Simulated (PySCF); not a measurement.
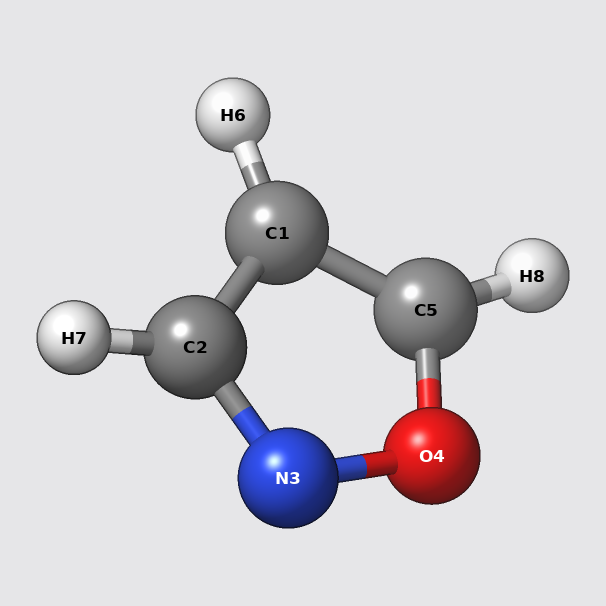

Computed geometry: GFN2-xTB optimisation. No frequency run is at hand to confirm it as a minimum. Properties computed with delta-SCF UKS SCAN, pcX-2 on the ionised atom, pcseg-1 elsewhere, spin-free X2C (PySCF 2.14.0).

Give the core-electron binding energies (to vacuum) of C1 1s, C2 1s, N3 1s, O4 1s, C5 1s.

| atom | level | binding energy (eV) |
| --- | --- | --- |
| C1 | 1s | 291.2 |
| C2 | 1s | 291.9 |
| N3 | 1s | 406.2 |
| O4 | 1s | 540.8 |
| C5 | 1s | 292.5 |

Cost: the PySCF run behind this (8 atoms in its input) took 19 s on one thread (processor not recorded).
